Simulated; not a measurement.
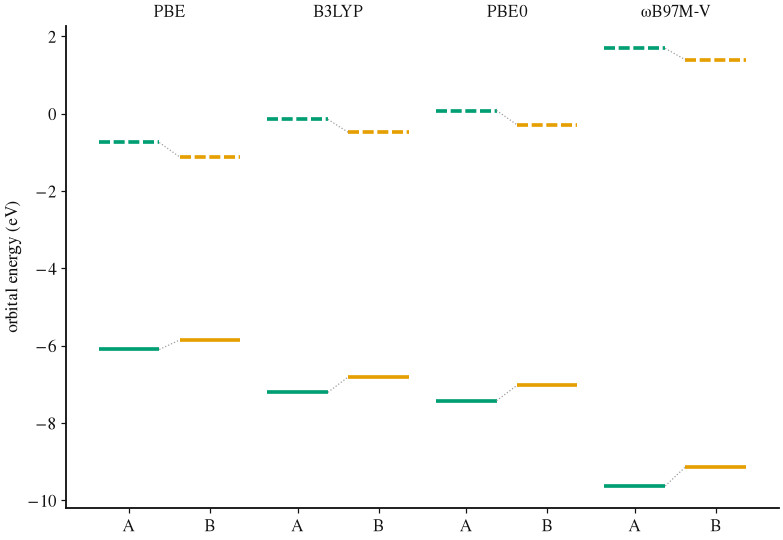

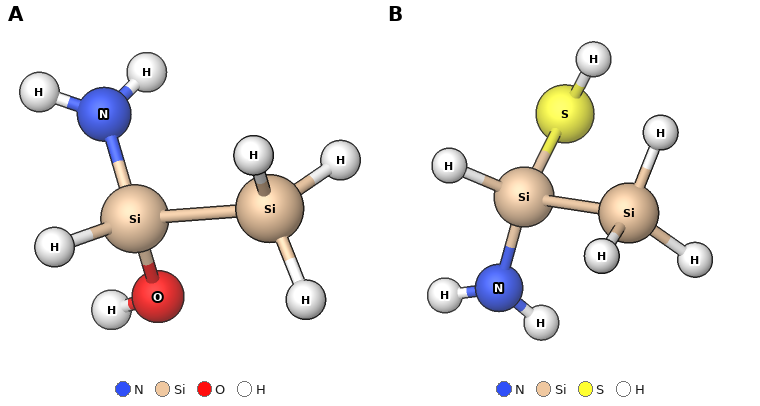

One change: A, Si₂NH₇O (SMILES N[Si@@H](O)[SiH3]), becomes B, Si₂NH₇S (SMILES N[Si@@H]([SiH3])S). OH on Si is replaced by SH. HOMO (solid) and LUMO (dashed) computed in def2-TZVPP at PBE0-D4/def2-TZVP geometries, both minima by their frequencies, gas phase. Empty levels above zero depend strongly on the basis.

What does the change do to HOMO and LUMO?

Answer. PBE: the HOMO rises by 0.24 eV, the LUMO falls by 0.37 eV, and the separation goes from 5.35 to 4.74 eV. B3LYP: the HOMO rises by 0.40 eV, the LUMO falls by 0.33 eV, and the separation goes from 7.06 to 6.33 eV. PBE0: the HOMO rises by 0.40 eV, the LUMO falls by 0.36 eV, and the separation goes from 7.51 to 6.75 eV. ωB97M-V: the HOMO rises by 0.50 eV, the LUMO falls by 0.30 eV, and the separation goes from 11.32 to 10.53 eV.

Do the functionals agree on the effect?

Answer. They agree on the direction for both levels; the HOMO shift lies between 0.24 and 0.50 eV and the LUMO shift between −0.37 and −0.30 eV, while the separations themselves differ by up to 6.0 eV between functionals.
